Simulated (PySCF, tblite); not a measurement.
# C6H12BrFSi: geometry, infrared bands and NMR shifts

Wanted: the infrared bands and NMR shifts of C6H12BrFSi (`C[C@@H](C1CCC1)[Si@H](F)Br`), by calculation.

Programs: tblite 0.8.0 and PySCF 2.14.0, with density-fitted response routines of our own. Each step states its level of theory. These are calculated values for one molecule in the gas phase, unless marked as measured. Atoms are numbered from 0 throughout.

### 1 The starting structure

21 atoms, charge 0, multiplicity 1; geometry from: force field or distance geometry start.

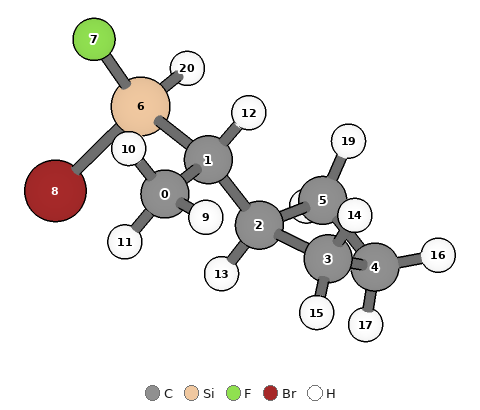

The starting geometry (carbon grey, silicon light orange, fluorine green, bromine red, hydrogen white), atoms numbered; sticks join atoms by distance.

### 2 Geometry optimisation with GFN2-xTB

The job: settings as JSON, then the geometry in Å.

```
{"job": {"kind": "relax", "xc": "GFN2-xTB", "basis": "xTB"}, "charge": 0, "multiplicity": 1}
C     -1.783700    -0.981400    -0.749100
C     -0.991200    -0.134400     0.246200
C      0.436800     0.087000    -0.301500
C      1.334400    -1.161000    -0.450200
C      2.525400    -0.265700    -0.064900
C      1.512800     0.635200     0.664800
Si    -1.879000     1.471300     0.755500
F     -3.316700     1.071200     1.336500
Br    -2.126900     2.780300    -1.001500
H     -1.312300    -1.946000    -0.922100
H     -2.807400    -1.183100    -0.382200
H     -1.883300    -0.478600    -1.716400
H     -0.912700    -0.724300     1.190600
H      0.406900     0.660100    -1.249500
H      1.134900    -1.946200     0.298600
H      1.373100    -1.617400    -1.424800
H      3.300700    -0.720400     0.551400
H      2.998000     0.213100    -0.935400
H      1.715100     1.712600     0.614100
H      1.378900     0.358500     1.724200
H     -1.112800     2.186100     1.815200
```

Run with:

```console
$ OMP_NUM_THREADS=1 python probes_run.py task.json out
```

One launch serves the whole session: the jobs run in the order shown.

Standard output:

```text
step      E/eV     max force
  0    -805.69828    1.028
  1    -805.76426    0.608
  2    -805.80746    0.426
  3    -805.82414    0.325
  4    -805.83354    0.212
  5    -805.83767    0.183
  6    -805.84405    0.260
  7    -805.84898    0.272
  8    -805.85303    0.172
  9    -805.85568    0.101
 10    -805.85806    0.127
 11    -805.86045    0.148
 12    -805.86255    0.125
 13    -805.86429    0.096
 14    -805.86600    0.098
 15    -805.86797    0.143
 16    -805.87028    0.147
 17    -805.87267    0.114
 18    -805.87489    0.106
 19    -805.87687    0.132
 20    -805.87851    0.147
 21    -805.87981    0.113
 22    -805.88094    0.071
 23    -805.88209    0.090
 24    -805.88329    0.105
 25    -805.88430    0.093
 26    -805.88498    0.059
 27    -805.88550    0.056
 28    -805.88605    0.088
 29    -805.88666    0.098
 30    -805.88724    0.077
 31    -805.88777    0.055
 32    -805.88831    0.058
 33    -805.88904    0.097
 34    -805.88994    0.118
 35    -805.89076    0.094
 36    -805.89132    0.052
 37    -805.89175    0.065
 38    -805.89223    0.087
 39    -805.89282    0.088
 40    -805.89344    0.060
 41    -805.89393    0.050
 42    -805.89428    0.047
 43    -805.89461    0.049
 44    -805.89499    0.062
 45    -805.89538    0.063
 46    -805.89569    0.043
 47    -805.89592    0.036
 48    -805.89610    0.037
 49    -805.89625    0.031
 50    -805.89638    0.022
 51    -805.89647    0.022
 52    -805.89655    0.021
 53    -805.89661    0.017
 54    -805.89666    0.016
 55    -805.89670    0.016
 56    -805.89674    0.014
 57    -805.89678    0.016
 58    -805.89682    0.016
 59    -805.89686    0.012
 60    -805.89689    0.016
 61    -805.89694    0.017
 62    -805.89700    0.018
 63    -805.89706    0.018
 64    -805.89710    0.010
 65    -805.89713    0.011
 66    -805.89715    0.010
 67    -805.89718    0.015
 68    -805.89721    0.012
 69    -805.89723    0.008
```

Relaxation path: (not every step is listed)

```
step  energy from step 0 (eV)  largest force (eV/Å)
   0                   0.0000                1.0282
   1                  -0.0660                0.6077
   2                  -0.1092                0.4259
   3                  -0.1259                0.3246
   4                  -0.1353                0.2121
   5                  -0.1394                0.1834
   6                  -0.1458                0.2600
   7                  -0.1507                0.2716
   8                  -0.1548                0.1717
  13                  -0.1660                0.0962
  18                  -0.1766                0.1062
  23                  -0.1838                0.0901
  28                  -0.1878                0.0881
  33                  -0.1908                0.0973
  38                  -0.1940                0.0867
  43                  -0.1963                0.0487
  48                  -0.1978                0.0369
  53                  -0.1983                0.0169
  58                  -0.1985                0.0158
  63                  -0.1988                0.0181
  64                  -0.1988                0.0104
  65                  -0.1988                0.0110
  66                  -0.1989                0.0105
  67                  -0.1989                0.0149
  68                  -0.1989                0.0121
  69                  -0.1990                0.0077
```

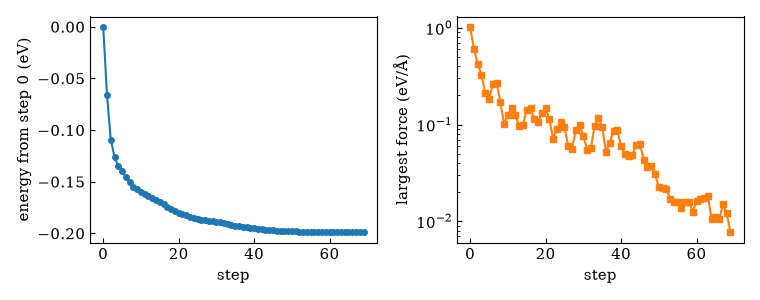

Energy and force, step by step.

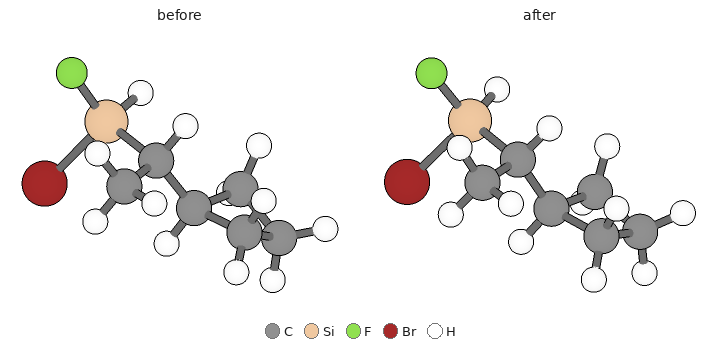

Before and after, at one scale.

Distances of close pairs at the start and the end, largest changes first:

```
   bond  before (Å)  after (Å)  change (Å)
Si6–H20       1.490      1.445      -0.045
  C1–C2       1.545      1.525      -0.021
 C1–H12       1.116      1.097      -0.019
 C0–H10       1.106      1.089      -0.017
 C2–H13       1.108      1.093      -0.015
 C3–H14       1.103      1.089      -0.014
 C5–H19       1.103      1.090      -0.013
 C4–H17       1.100      1.088      -0.012
```

The end geometry stands in the next job.

### 3 Vibrational analysis with GFN2-xTB

The job: settings as JSON, then the geometry in Å.

```
{"job": {"kind": "ir", "xc": "GFN2-xTB", "basis": "xTB"}, "charge": 0, "multiplicity": 1}
C     -1.820942    -0.991198    -0.696115
C     -0.941369    -0.196282     0.274396
C      0.425057     0.075861    -0.345231
C      1.361143    -1.129880    -0.554965
C      2.510134    -0.320593     0.064719
C      1.492497     0.719411     0.557409
Si    -1.782470     1.418557     0.805278
F     -3.266205     1.087862     1.327545
Br    -2.068865     2.714146    -0.951449
H     -1.334168    -1.927876    -0.961702
H     -2.785740    -1.222332    -0.247988
H     -1.991764    -0.430513    -1.614362
H     -0.788679    -0.808722     1.171448
H      0.299708     0.638320    -1.274140
H      1.078798    -1.988351     0.052721
H      1.501555    -1.455647    -1.583179
H      3.089923    -0.825094     0.834750
H      3.189987     0.081558    -0.683124
H      1.731905     1.761748     0.355039
H      1.263985     0.608019     1.617260
H     -1.173411     2.207951     1.851220
```

Standard output:

```text
mode    cm-1     km/mol
  1      24.1      1.56
  2      70.4      2.20
  3      81.7      0.37
  4     100.0      0.61
  5     131.9      7.87
  6     158.4     14.18
  7     185.4     12.16
  8     226.0      0.03
  9     270.4     11.26
 10     325.8      2.26
 11     368.4     19.18
 12     439.8     23.60
 13     446.8     26.08
 14     636.5    125.34
 15     652.4    101.55
 16     678.3     70.49
 17     747.8    192.49
 18     809.6     21.26
 19     823.4     32.34
 20     834.6    172.19
 21     906.2     14.39
 22     989.2      5.85
 23     999.0      0.99
 24    1031.4      9.42
 25    1034.1      0.21
 26    1048.1     13.43
 27    1069.3      4.01
 28    1088.2      6.07
 29    1129.0      1.08
 30    1180.2      3.95
 31    1188.0      0.29
 32    1198.0      2.90
 33    1239.5      6.79
 34    1244.0      0.10
 35    1257.9      1.02
 36    1262.1      3.46
 37    1270.1      3.55
 38    1283.6      2.86
 39    1355.4      3.83
 40    1422.6      4.88
 41    1475.0      0.22
 42    1477.6      0.20
 43    1495.4      0.74
 44    1499.1      3.38
 45    1511.2      4.68
 46    2415.1    222.02
 47    2908.3     29.42
 48    2950.9     38.39
 49    2986.7     23.49
 50    2996.5      5.37
 51    3005.7     36.24
 52    3014.0     34.24
 53    3015.0     37.46
 54    3016.0    101.43
 55    3021.8     18.42
 56    3024.5     79.17
 57    3030.9     20.04
```

Which atoms move in the most intense modes:

```
cm⁻¹  km/mol                        atoms
 636   125.3                     H20 74 %
 652   101.5                     H20 81 %
 678    70.5                     H20 22 %
 748   192.5            C1 28 %, Si6 23 %
 835   172.2            F7 36 %, Si6 33 %
2415   222.0                     H20 97 %
3016   101.4  H11 57 %, H9 15 %, H16 15 %
3024    79.2           H17 66 %, H15 15 %
```

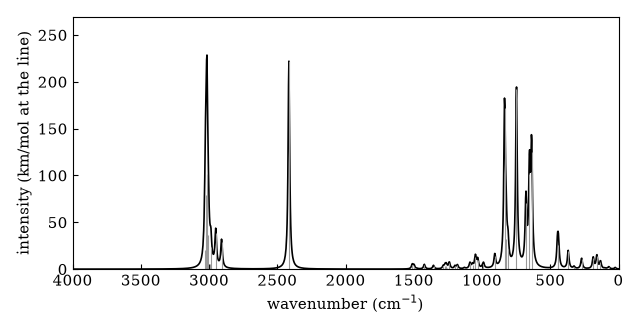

The infrared spectrum from these modes, unscaled. Lines are broadened to a width of 14 cm⁻¹ (Lorentzian).

### 4 Shielding tensors: PBE0/pcSseg-1

The job, as its differences from that of step 3:

```diff
@@ -1,2 +1,2 @@
-{"job": {"kind": "ir", "xc": "GFN2-xTB", "basis": "xTB"}, "charge": 0, "multiplicity": 1}
+{"job": {"kind": "nmr", "xc": "PBE0", "basis": "pcSseg-1"}, "charge": 0, "multiplicity": 1}
 C     -1.820942    -0.991198    -0.696115
```

Level: GIAO PBE0/pcSseg-1 NMR shielding, non-relativistic, gas phase.

Standard output:

```text
coarse grid: 79792 points
cycle   1  E = -3198.2281240650  dE = -2.192e-01  |g| = 9.318e-01  |ddm| = 4.183e+00
cycle   2  E = -3198.1655448540  dE =  6.258e-02  |g| = 9.819e-01  |ddm| = 1.263e+00
cycle   3  E = -3198.3162780959  dE = -1.507e-01  |g| = 2.223e-01  |ddm| = 8.763e-01
cycle   4  E = -3198.3228928868  dE = -6.615e-03  |g| = 4.979e-02  |ddm| = 1.623e-01
cycle   5  E = -3198.3233036489  dE = -4.108e-04  |g| = 1.393e-02  |ddm| = 5.031e-02
cycle   6  E = -3198.3233469740  dE = -4.333e-05  |g| = 2.518e-03  |ddm| = 1.521e-02
cycle   7  E = -3198.3233481767  dE = -1.203e-06  |g| = 9.500e-04  |ddm| = 3.309e-03
final grid: 168320 points
cycle   8  E = -3198.3233646263  dE = -3.901e-08  |g| = 1.176e-03  |ddm| = 3.280e-03
cycle   9  E = -3198.3233643953  dE =  2.310e-07  |g| = 1.522e-03  |ddm| = 2.514e-03
cycle  10  E = -3198.3233649607  dE = -5.654e-07  |g| = 9.711e-05  |ddm| = 1.480e-03
cycle  11  E = -3198.3233649628  dE = -2.110e-09  |g| = 1.360e-05  |ddm| = 9.816e-05
cycle  12  E = -3198.3233649628  dE = -3.320e-11  |g| = 6.285e-06  |ddm| = 1.744e-05
converged SCF energy = -3198.3233649628

GIAO shielding tensors (ppm)
atom      isotropic    diamagn.    paramagn.     s11        s22        s33       span
  0 C      175.556     246.753     -71.197    163.561    173.776    189.330     25.769
  1 C      147.621     252.438    -104.817    131.335    144.811    166.716     35.380
  2 C      151.337     250.267     -98.930    137.432    151.829    164.750     27.318
  3 C      157.031     249.361     -92.330    141.734    149.312    180.045     38.311
  4 C      169.289     252.887     -83.598    158.985    167.478    181.403     22.418
  5 C      158.915     250.153     -91.238    146.454    149.660    180.630     34.177
  6 Si     322.902     876.090    -553.189    286.217    323.573    358.915     72.698
  7 F      340.357     465.402    -125.046    287.378    331.452    402.240    114.862
  8 Br    2629.113    3126.010    -496.896   2275.114   2744.509   2867.717    592.603
  9 H       30.548      30.669      -0.122     25.015     29.801     36.827     11.812
 10 H       30.516      29.114       1.402     25.320     28.178     38.051     12.730
 11 H       30.740      30.721       0.019     25.739     30.860     35.620      9.881
 12 H       30.555      33.801      -3.246     27.550     29.479     34.637      7.088
 13 H       29.458      34.781      -5.324     25.383     29.885     33.106      7.723
 14 H       30.032      32.202      -2.170     26.319     29.665     34.113      7.794
 15 H       29.406      31.279      -1.873     25.511     27.255     35.453      9.941
 16 H       29.818      29.936      -0.118     25.811     26.473     37.171     11.360
 17 H       29.678      30.589      -0.911     26.525     26.825     35.684      9.159
 18 H       29.640      31.530      -1.890     25.356     28.730     34.834      9.478
 19 H       30.159      32.592      -2.433     26.480     30.315     33.682      7.202
 20 H       25.919      28.741      -2.823     22.424     23.747     31.585      9.161
```

Run time: 1.9 min. Hardware: 1 thread of Arm Neoverse N1, shared host; peak memory 1.2 GiB.

The references, computed at this level on geometries of the same kind, shield at (ppm): 1H TMS 31.72, 13C TMS 186.9, 29Si TMS 349.2, 19F CFCl3 170.9, 79Br HBr 2622. Their shielding less the atom's gives the shift. The references are single molecules in the gas phase, so shifts against H2O, NH3, PH3, H3PO4 or CFCl3 are not on the usual liquid scales and can be off by tens of ppm. Atoms listed in one row are averaged.

```
       atoms                               environment  σ (ppm)  δ (ppm)  δ scaled to CDCl3
          C1                       sp3 CH bonded to Si    147.6     39.3               36.4
          C2                          sp3 CH in a ring    151.3     35.6               32.8
          C3                         sp3 CH2 in a ring    157.0     29.9               27.3
          C5                         sp3 CH2 in a ring    158.9     28.0               25.4
          C4                         sp3 CH2 in a ring    169.3     17.6               15.3
          C0                             methyl carbon    175.6     11.4                9.2
         H20  hydrogen on a silicon bonded to C, Br, F    25.92     5.80                  –
         H15          hydrogen on an sp3 CH2 in a ring    29.41     2.31               2.28
         H13           hydrogen on an sp3 CH in a ring    29.46     2.26               2.24
         H18          hydrogen on an sp3 CH2 in a ring    29.64     2.08               2.06
         H17          hydrogen on an sp3 CH2 in a ring    29.68     2.04               2.03
         H16          hydrogen on an sp3 CH2 in a ring    29.82     1.90               1.90
         H14          hydrogen on an sp3 CH2 in a ring    30.03     1.68               1.69
         H19          hydrogen on an sp3 CH2 in a ring    30.16     1.56               1.57
         H12        hydrogen on an sp3 CH bonded to Si    30.56     1.16               1.20
H9, H10, H11               hydrogen on a methyl carbon    30.60     1.12               1.16
         Si6             silicon bonded to C, Br, F, H    322.9     26.3                  –
          F7                     fluorine bonded to Si    340.4   -169.4                  –
         Br8                      bromine bonded to Si     2629       -7                  –
```

The scaled column applies a straight-line fit of computed shieldings to shifts measured in CDCl3, with any fitted terms for Cl, Br or S neighbours, and one for carbons that bear F (root-mean-square error 0.16 ppm for H, 1.9 ppm for C).

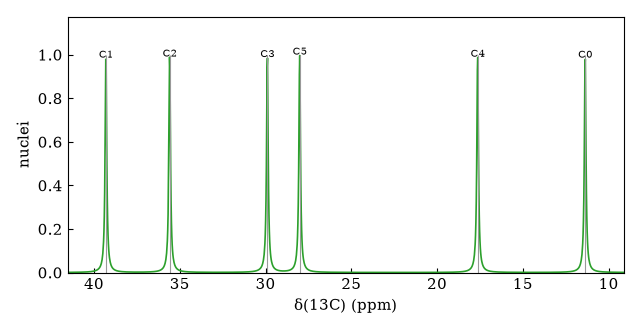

13C lines at the computed shifts, without couplings. Lines are broadened to a width of 0.11 ppm (Lorentzian).

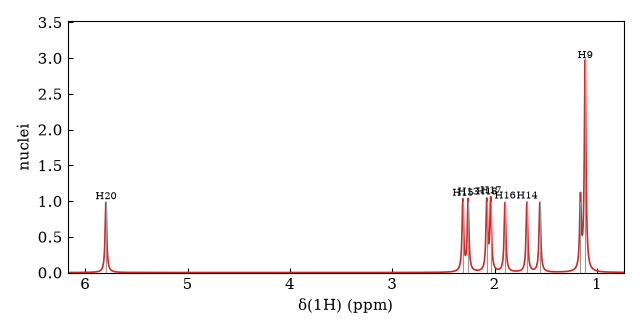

1H lines at the computed shifts, without couplings. Lines are broadened to a width of 0.02 ppm (Lorentzian).

The run also stored atomic charges by several schemes (e):

```
atoms  Mulliken    IAO  Hirshfeld  ESP fit
   C0     -0.22  -0.42      -0.12    -0.40
   C1     -0.53  -0.39      -0.11    -0.07
   C2     -0.35  -0.11      -0.03     0.20
   C3     -0.14  -0.27      -0.07    -0.08
   C4     -0.22  -0.26      -0.07    -0.20
   C5     -0.15  -0.27      -0.08    -0.07
  Si6      1.11   1.14       0.42     0.24
   F7     -0.41  -0.53      -0.20    -0.20
  Br8     -0.37  -0.26      -0.09    -0.12
```

Mulliken charges:

C0 -0.22; C1 -0.53; C2 -0.35; C3 -0.14; C4 -0.22; C5 -0.15; Si6 1.11; F7 -0.41; Br8 -0.37; H9 0.12; H10 0.13; H11 0.12; H12 0.14; H13 0.13; H14 0.11; H15 0.13; H16 0.12; H17 0.12; H18 0.13; H19 0.11; H20 -0.09

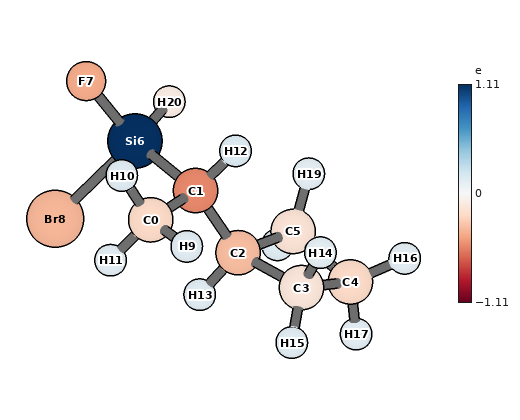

Mulliken charges, as colours on the atoms.

Mayer bond orders: C0–C1 1.04, C1–C2 0.96, C2–C3 1.00, C3–C4 1.05, C4–C5 1.05, C1–Si6 0.88, Si6–F7 0.94, Si6–Br8 0.92, C5–C2 1.00.

Ring of atoms C2, C3, C4, C5: NICS(0) 0.2, NICS(1) -0.3, NICS(1)zz 5.2 ppm (means of both faces).

### 5 Summary of results

```
                                                              quantity                                                           value
                             strongest single infrared mode (GFN2-xTB)                                           2415 cm⁻¹, 222 km/mol
                                          zero-point energy (GFN2-xTB)                                                  105.9 kcal/mol
                                13C shifts against TMS (PBE0/pcSseg-1)                          39.3, 35.6, 29.9, 28.0, 17.6, 11.4 ppm
1H shifts against TMS (PBE0/pcSseg-1, means over atoms taken as alike)  5.80, 2.31, 2.26, 2.08, 2.04, 1.90, 1.68, 1.56, 1.16, 1.12 ppm
                               29Si shifts against TMS (PBE0/pcSseg-1)                                                        26.3 ppm
                              19F shifts against CFCl3 (PBE0/pcSseg-1)                                                      -169.4 ppm
                               79Br shifts against HBr (PBE0/pcSseg-1)                                                          -7 ppm
```

In words: The optimisation took 69 steps and gained 0.199 eV; among the close pairs (by a distance rule), Si6–H20 changed most, from 1.490 to 1.445 Å. No mode is imaginary among the 57: a minimum at this level. The strongest single mode, at 2415 cm⁻¹, moves mainly H20. GFN2-xTB is a fitted tight-binding method: band positions and strengths are rough. Its intensities can rank the bands wrongly. At PBE0/pcSseg-1: The largest span, 593 ppm, is at Br8, where the paramagnetic term is -497 ppm. Spin-orbit coupling is left out, which matters for shieldings and couplings at and beside the heavy atoms.
